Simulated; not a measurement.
**Molecular dynamics of CH3BF2 (part 1 of 2)**

System: CH3BF2.
Method: RKS r2SCAN-D4/cc-pVDZ.

One setting was made poor on purpose. It belongs to a series of runs on one base structure; here: dynamics from the start. Figures and captions count atoms from 1; the log counts them from 0 in places.

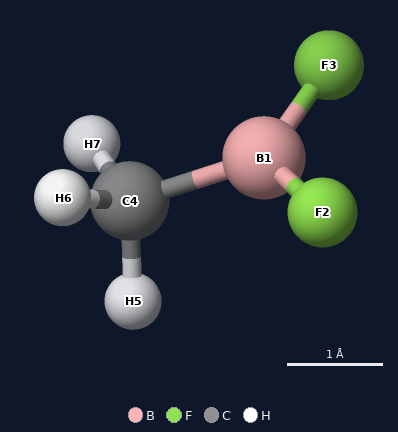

Fig. 1: The structure as given in the input (ball-and-stick view, seen at a tilt; atoms are numbered from 1 in the order of the input).

## The input
```yaml
crystal:
  periodic: [false, false, false]
  atoms:
    - { symbol: B, position_ang: [-0.022614, 0.001783, -0.024033] }
    - { symbol: F, position_ang: [0.004913, 0.00971, 1.314543] }
    - { symbol: F, position_ang: [1.172688, -0.015389, -0.624265] }
    - { symbol: C, position_ang: [-1.362243, 0.005465, -0.809352] }
    - { symbol: H, position_ang: [-1.934899, -0.907154, -0.570237] }
    - { symbol: H, position_ang: [-1.994834, 0.848122, -0.484664] }
    - { symbol: H, position_ang: [-1.225012, 0.057461, -1.897692] }
basis:
  gaussian: { orbitals: cc-pVDZ }
hamiltonian:
  xc: r2scan
  dispersion: d4
md:
  timestep: 4.0
  n_steps: 40
  ensemble: nvt_langevin
  temperature: 2000.0
  initial_velocities: maxwell_boltzmann
  seed: 189034
  friction: 0.005
```

Command:
```bash
dft run input.yaml --threads 2 --pin off --max-ram 3072MiB --backend cpu --events-out ev --progress --plain --runs-dir out
```

## The program's output
```
Engine: dft, aarch64-unknown-linux-gnu
Functional definition: r2SCAN
  parameter k0 = 0.174
  parameter k1 = 0.065
  parameter a1 = 4.9479
  exchange = r2scan_x(k0 = k0, k1 = k1, a1 = a1)
  correlation = r2scan_c
780 factors; their error is unknown
mean field evaluation 1: about -7190.9519 eV, gradient 5.2e1 eV
mean field evaluation 2: about -7188.3980 eV, gradient 6.1e1 eV
mean field evaluation 4: about -7196.4770 eV, gradient 2.5e0 eV
mean field evaluation 8: about -7196.4970 eV, gradient 6.6e-2 eV
mean field evaluation 16: about -7196.4598 eV, gradient 6.9e-5 eV
mean field -7196.45983133 eV, -264.4650208655 hartree, gradient 6.9e-5 eV, S^2 0.000000; 0 other end points of the search recorded, 0 dependent functions left out
the calculation of the forces begins
reference -7196.45983943 eV, -264.4650211632 hartree; 16, 16 occupied and 55, 55 virtual orbitals, 780 factors
md step     0: t =     0.00 fs  T =  1714.3 K  F+E_penalty+E_count = -7196.47929358 eV  E_kin = 1.551120 eV  (25 SCF iters)
these checks for a lower state are left out or cut short: starts, cluster_reference, orbital_swaps, neighbouring_geometries, increment
780 factors; their error is unknown
mean field -7194.40691720 eV, -264.3895776631 hartree, gradient 1.2e-5 eV, S^2 0.000000; 0 other end points of the search recorded, 0 dependent functions left out
[... from here on the field's lines of each further geometry are left out, up to the last ...]
md step     1: t =     4.00 fs  T =   764.9 K  F+E_penalty+E_count = -7194.42904424 eV  E_kin = 0.692118 eV  (35 SCF iters, 7 dispersion substeps)
md step     2: t =     8.00 fs  T =  1633.0 K  F+E_penalty+E_count = -7194.91881918 eV  E_kin = 1.477592 eV  (33 SCF iters, 7 dispersion substeps)
md step     3: t =    12.00 fs  T = 3355406.4 K  F+E_penalty+E_count = -7133.97883016 eV  E_kin = 3036.038767 eV  (34 SCF iters, 9 dispersion substeps)
md step     4: t =    16.00 fs  T = 13232248.1 K  F+E_penalty+E_count = -7175.74643487 eV  E_kin = 11972.802643 eV  (332 SCF iters)
md step     5: t =    20.00 fs  T = 12725924.6 K  F+E_penalty+E_count = -7177.93217497 eV  E_kin = 11514.670965 eV  (1151 SCF iters)
md step     6: t =    24.00 fs  T = 12232094.6 K  F+E_penalty+E_count = -7174.48504968 eV  E_kin = 11067.843753 eV  (401 SCF iters)
md step     7: t =    28.00 fs  T = 11757088.5 K  F+E_penalty+E_count = -7173.35822949 eV  E_kin = 10638.048750 eV  (473 SCF iters)
md step     8: t =    32.00 fs  T = 11272514.9 K  F+E_penalty+E_count = -7172.75329410 eV  E_kin = 10199.596862 eV  (498 SCF iters)
md step     9: t =    36.00 fs  T = 10828573.9 K  F+E_penalty+E_count = -7172.44663052 eV  E_kin = 9797.910144 eV  (755 SCF iters)
md step    10: t =    40.00 fs  T = 10403705.5 K  F+E_penalty+E_count = -7172.27509943 eV  E_kin = 9413.480735 eV  (682 SCF iters)
md step    11: t =    44.00 fs  T = 9980559.8 K  F+E_penalty+E_count = -7172.29947440 eV  E_kin = 9030.610051 eV  (419 SCF iters)
md step    12: t =    48.00 fs  T = 9599079.5 K  F+E_penalty+E_count = -7172.42841131 eV  E_kin = 8685.439085 eV  (479 SCF iters)
md step    13: t =    52.00 fs  T = 9228376.9 K  F+E_penalty+E_count = -7172.59390312 eV  E_kin = 8350.019879 eV  (508 SCF iters)
md step    14: t =    56.00 fs  T = 8869631.4 K  F+E_penalty+E_count = -7173.12441630 eV  E_kin = 8025.419844 eV  (433 SCF iters)
md step    15: t =    60.00 fs  T = 8535120.5 K  F+E_penalty+E_count = -7174.56315232 eV  E_kin = 7722.747705 eV  (292 SCF iters)
md step    16: t =    64.00 fs  T = 8209691.0 K  F+E_penalty+E_count = -7176.94445444 eV  E_kin = 7428.292547 eV  (651 SCF iters)
md step    17: t =    68.00 fs  T = 7885517.1 K  F+E_penalty+E_count = -7175.78761776 eV  E_kin = 7134.973557 eV  (492 SCF iters)
md step    18: t =    72.00 fs  T = 7581334.3 K  F+E_penalty+E_count = -7174.29441490 eV  E_kin = 6859.742800 eV  (393 SCF iters)
md step    19: t =    76.00 fs  T = 7284297.4 K  F+E_penalty+E_count = -7173.70936378 eV  E_kin = 6590.977884 eV  (313 SCF iters)
md step    20: t =    80.00 fs  T = 7020452.7 K  F+E_penalty+E_count = -7173.86986375 eV  E_kin = 6352.245996 eV  (779 SCF iters)
md step    21: t =    84.00 fs  T = 6762725.4 K  F+E_penalty+E_count = -7175.36853984 eV  E_kin = 6119.049168 eV  (607 SCF iters)
md step    22: t =    88.00 fs  T = 6511307.4 K  F+E_penalty+E_count = -7174.57748047 eV  E_kin = 5891.561083 eV  (424 SCF iters)
md step    23: t =    92.00 fs  T = 6268484.1 K  F+E_penalty+E_count = -7171.97610316 eV  E_kin = 5671.849706 eV  (290 SCF iters)
md step    24: t =    96.00 fs  T = 6027756.3 K  F+E_penalty+E_count = -7171.55917163 eV  E_kin = 5454.034366 eV  (565 SCF iters)
md step    25: t =   100.00 fs  T = 5796712.9 K  F+E_penalty+E_count = -7171.47648693 eV  E_kin = 5244.981685 eV  (354 SCF iters)
md step    26: t =   104.00 fs  T = 5580967.5 K  F+E_penalty+E_count = -7171.26703708 eV  E_kin = 5049.770979 eV  (393 SCF iters)
md step    27: t =   108.00 fs  T = 5369540.0 K  F+E_penalty+E_count = -7170.74265492 eV  E_kin = 4858.467143 eV  (1280 SCF iters)
md step    28: t =   112.00 fs  T = 5155501.7 K  F+E_penalty+E_count = -7170.35802018 eV  E_kin = 4664.800978 eV  (939 SCF iters)
md step    29: t =   116.00 fs  T = 4952594.0 K  F+E_penalty+E_count = -7170.42058745 eV  E_kin = 4481.206104 eV  (339 SCF iters)
md step    30: t =   120.00 fs  T = 4756228.2 K  F+E_penalty+E_count = -7170.71999439 eV  E_kin = 4303.530321 eV  (308 SCF iters)
md step    31: t =   124.00 fs  T = 4575001.1 K  F+E_penalty+E_count = -7171.17950333 eV  E_kin = 4139.552469 eV  (394 SCF iters)
md step    32: t =   128.00 fs  T = 4388085.3 K  F+E_penalty+E_count = -7171.37879859 eV  E_kin = 3970.427327 eV  (315 SCF iters)
md step    33: t =   132.00 fs  T = 4218050.4 K  F+E_penalty+E_count = -7171.01447291 eV  E_kin = 3816.576298 eV  (295 SCF iters)
md step    34: t =   136.00 fs  T = 4049626.5 K  F+E_penalty+E_count = -7171.14382423 eV  E_kin = 3664.183043 eV  (308 SCF iters)
md step    35: t =   140.00 fs  T = 3873744.6 K  F+E_penalty+E_count = -7170.87515326 eV  E_kin = 3505.041582 eV  (307 SCF iters)
md step    36: t =   144.00 fs  T = 3726563.6 K  F+E_penalty+E_count = -7170.82006441 eV  E_kin = 3371.869210 eV  (323 SCF iters)
md step    37: t =   148.00 fs  T = 3585597.0 K  F+E_penalty+E_count = -7171.06762224 eV  E_kin = 3244.319846 eV  (319 SCF iters)
md step    38: t =   152.00 fs  T = 3449755.6 K  F+E_penalty+E_count = -7171.40017116 eV  E_kin = 3121.407827 eV  (362 SCF iters)
md step    39: t =   156.00 fs  T = 3315707.2 K  F+E_penalty+E_count = -7171.30745688 eV  E_kin = 3000.118164 eV  (332 SCF iters)
the calculation of the forces begins
reference -7171.16826225 eV, -263.5355728452 hartree; 16, 16 occupied and 55, 55 virtual orbitals, 780 factors
780 factors; their error is unknown
mean field evaluation 2144: about -7170.9824 eV, gradient 7.6e0 eV
mean field evaluation 2176: about -7171.1682 eV, gradient 2.2e-10 eV
mean field evaluation 2208: about -7171.1682 eV, gradient 5.0e-5 eV
mean field evaluation 2240: about -7170.6276 eV, gradient 1.2e1 eV
mean field evaluation 2272: about -7171.1682 eV, gradient 1.6e-3 eV
mean field evaluation 2304: about -7171.1682 eV, gradient 1.2e-5 eV
mean field evaluation 2336: about -7171.1682 eV, gradient 1.1e-3 eV
mean field evaluation 2368: about -7171.1682 eV, gradient 6.3e-4 eV
mean field evaluation 2400: about -7171.1097 eV, gradient 3.9e0 eV
mean field evaluation 2432: about -7171.1483 eV, gradient 1.0e0 eV
mean field evaluation 2464: about -7171.1605 eV, gradient 1.0e0 eV
mean field evaluation 2496: about -7171.1682 eV, gradient 5.9e-5 eV
mean field -7171.16823814 eV, -263.5355719592 hartree, gradient 4.8e-11 eV, S^2 0.000000; 10 other end points of the search recorded, 0 dependent functions left out
the calculation of the forces begins
reference -7171.16826225 eV, -263.5355728452 hartree; 16, 16 occupied and 55, 55 virtual orbitals, 780 factors
md step    40: t =   160.00 fs  T = 3176174.4 K  F+E_penalty+E_count = -7171.17369750 eV  E_kin = 2873.866102 eV  (2759 SCF iters)
```

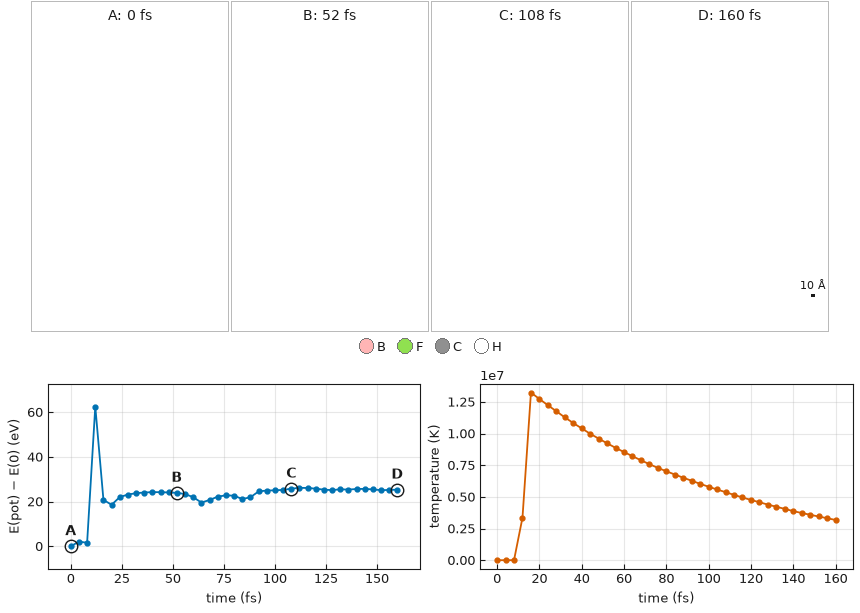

Fig. 2: Frames of the molecular dynamics (ball-and-stick, seen at a tilt) above the curves, on which the letters mark them. The trajectory kept here has 41 frames over 160 fs. The temperature starts at 1714 K, ranges from 765 to 13232248 K and averages 4883837 K over the second half. The potential energy ends 25.306 eV above its first value. After an unweighted best fit of the last frame on the first, the root-mean-square displacement is 553.64 Å, and H6 has moved furthest (1351.23 Å).

```
Total energy: -7171.17372161 eV, -263.5357734730 hartree
Atom 0 at     0.411414     0.054536     0.721210 Å, force    -4.806929     0.918370    -1.236735 eV/Å
Atom 1 at    -0.848471     0.723948     0.418000 Å, force     2.886523    -1.882326     0.677752 eV/Å
Atom 2 at     1.403696     0.781360     1.021175 Å, force     1.920495     0.964014     0.559078 eV/Å
Atom 3 at    87.378389   -94.199236   -19.116625 Å, force    -0.000020    -0.000006    -0.000047 eV/Å
Atom 4 at    23.724924    -5.684171     1.524663 Å, force    -0.000101     0.000002    -0.000016 eV/Å
Atom 5 at -1061.986374  1120.655099   202.772489 Å, force    -0.000002    -0.000001    -0.000004 eV/Å
Atom 6 at   -11.962814    19.820141     6.184289 Å, force     0.000033    -0.000052    -0.000028 eV/Å
Dipole moment:    61.801077   -66.691945   -12.427425 e Å
```

## Trajectory as extended XYZ (Å, eV, eV/Å), 27 of the 41 frames kept, from step=0 to step=40
```
7
Properties=species:S:1:pos:R:3:forces:R:3 step=0 time_fs=0.0 energy=-7196.47929 temperature=1714.3
B    -0.0226    0.0018   -0.0240   -0.0018   0.0002   0.0011
F     0.0049    0.0097    1.3145    0.0011   0.0005   0.0007
F     1.1727   -0.0154   -0.6243    0.0008  -0.0006  -0.0007
C    -1.3622    0.0055   -0.8094   -0.0005  -0.0002  -0.0009
H    -1.9349   -0.9072   -0.5702    0.0002  -0.0002  -0.0004
H    -1.9948    0.8481   -0.4847   -0.0003  -0.0001   0.0003
H    -1.2250    0.0575   -1.8977    0.0004   0.0004  -0.0001
7
Properties=species:S:1:pos:R:3:forces:R:3 step=2 time_fs=8.0 energy=-7194.91882 temperature=1633.0
B    -0.0205   -0.1610   -0.0377    0.4550   3.9386   0.0267
F    -0.0707    0.0592    1.2888    0.3297  -0.9759   0.0096
F     1.2322    0.0059   -0.6014   -1.3911  -1.1966   0.5135
C    -1.3384    0.0614   -0.8529   -4.0476  -2.4154   3.9295
H    -1.9658   -0.9743   -0.3675    1.5337   2.2287  -1.4456
H    -2.3195    0.8158   -0.5711    3.4518  -1.6250  -0.8661
H    -1.1777   -0.2103   -1.8526   -0.3316   0.0454  -2.1676
7
Properties=species:S:1:pos:R:3:forces:R:3 step=3 time_fs=12.0 energy=-7133.97883 temperature=3355406.4
B    -0.0009   -0.1875   -0.0327   -1.2627   4.8295  -1.7775
F    -0.1110    0.0732    1.2774    0.4463  -1.1463   0.1406
F     1.2372    0.0109   -0.5898   -1.2310  -1.3673   0.6270
C    -1.4006    0.0738   -0.8389  272.1541 -283.7168 -57.3441
H    -1.8550   -0.7776   -0.5009   -1.5260  -2.3596   0.6786
H    -1.6547    0.3365   -0.7889  -268.3432 281.8686  53.1065
H    -1.3047   -0.3314   -2.1566   -0.2375   1.8919   4.5689
7
Properties=species:S:1:pos:R:3:forces:R:3 step=5 time_fs=20.0 energy=-7177.93217 temperature=12725924.6
B     0.0165   -0.1460   -0.0444    0.8093   0.2158   1.7583
F    -0.1843    0.0877    1.2762   -0.0224  -0.1704  -1.1702
F     1.2267   -0.0053   -0.5530    0.0017   0.0432  -0.1639
C     5.3085   -7.0582   -2.2570   -0.0004   0.0004   0.0001
H    -1.7176   -0.8348   -1.0715    1.0370  -6.0952   0.3534
H   -80.8650   83.9954   14.7183    0.0000   0.0000   0.0000
H    -1.8581   -0.2092   -1.1273   -1.8252   6.0063  -0.7777
7
Properties=species:S:1:pos:R:3:forces:R:3 step=6 time_fs=24.0 energy=-7174.48505 temperature=12232094.6
B     0.0348   -0.1359   -0.0167   -1.3440  -0.8764  -0.0568
F    -0.2205    0.0931    1.2699   -0.0143  -0.2725  -1.1282
F     1.2312   -0.0057   -0.5410   -0.4972   0.0651  -0.1670
C     8.5511  -10.5225   -2.9440   -0.0001  -0.0001   0.0000
H    -1.2804   -1.6470   -1.4759    1.0379   1.3072   1.2779
H  -119.3149  124.5858   22.2452    0.0000   0.0000   0.0000
H    -2.4988    0.6332   -0.6391    0.8177  -0.2233   0.0741
7
Properties=species:S:1:pos:R:3:forces:R:3 step=8 time_fs=32.0 energy=-7172.75329 temperature=11272514.9
B     0.0391   -0.1758    0.0149    1.1843  -1.2933  -0.7944
F    -0.2818    0.0955    1.2551   -0.2228   0.0290  -0.3169
F     1.2355    0.0223   -0.5281   -0.8706   0.2698   0.3751
C    14.8632  -17.2494   -4.2770   -0.0001   0.0000   0.0000
H    -0.1238   -2.6733   -1.7241   -0.1499   1.0314   0.7501
H  -193.9239  203.3837   36.7749    0.0000   0.0000   0.0000
H    -3.4433    2.0661    0.3442    0.0591  -0.0368  -0.0139
7
Properties=species:S:1:pos:R:3:forces:R:3 step=9 time_fs=36.0 energy=-7172.44663 temperature=10828573.9
B     0.0604   -0.2207   -0.0048    0.3870  -0.8055   0.9617
F    -0.3146    0.1035    1.2513    0.2118  -0.3506  -1.6189
F     1.2388    0.0395   -0.5185   -0.3085   0.3314   0.1059
C    17.9250  -20.5147   -4.9239   -0.0001   0.0001   0.0000
H     0.4139   -2.9347   -1.6837   -0.3031   0.8332   0.5554
H  -230.0868  241.5962   43.8001    0.0000   0.0000   0.0000
H    -3.8817    2.7170    0.8359    0.0129  -0.0085  -0.0041
```

Time and hardware: a run of the r2SCAN-D4/cc-pVDZ dynamics calculation behind this (7 atoms in its input) needed 13 min (wall time) on 2 threads of Intel Xeon Platinum 8259CL (Skylake/Cascade Lake), with a peak memory of 0.17 GiB. The host was shared, so the time is rough. The program was a development build.
